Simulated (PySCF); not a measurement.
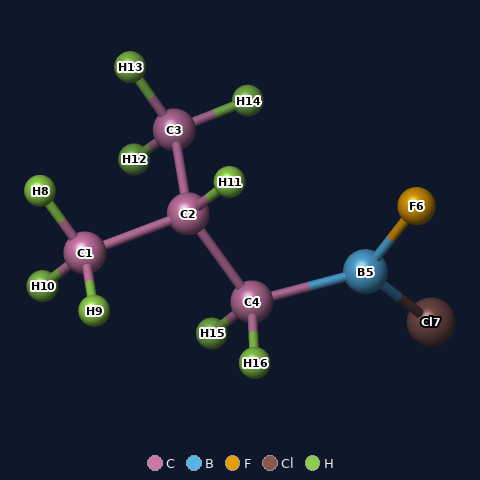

Geometry used (C₄H₉BClF, SMILES CC(C)CB(F)Cl).

Kohn-Sham orbital energies near the frontier, PBE0/def2-SVPD in PySCF 2.14.0, at a GFN2-xTB geometry (no frequency check), isolated molecule; empty levels in grey, levels within 0.03 eV side by side.

Where do the frontier orbitals lie?

HOMO at −8.85 eV, LUMO at −0.58 eV, 8.27 eV apart.

On which atoms do HOMO and LUMO mostly sit?

HOMO: Cl7 36 %, C4 18 %, B5 12 %. LUMO: B5 41 %, Cl7 21 %, F6 14 % (Löwdin shares).

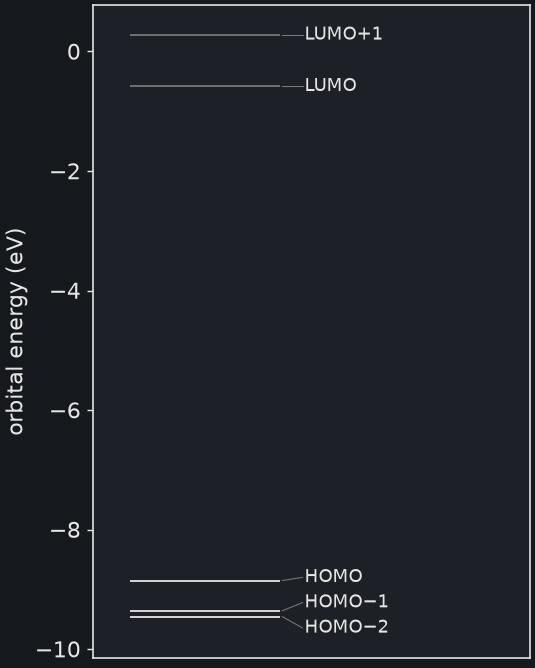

Caveats: the tight-binding geometry is rougher than a DFT one and adds to the error; one conformer of a flexible molecule; empty levels above zero depend strongly on the basis.

Cost: the TDDFT PBE0/def2-SVPD run behind this (16 atoms in its input) needed 61 s of wall time on one thread of Arm Neoverse V1, with a peak memory of 0.87 GiB. The host was shared with other jobs, which can slow a run.
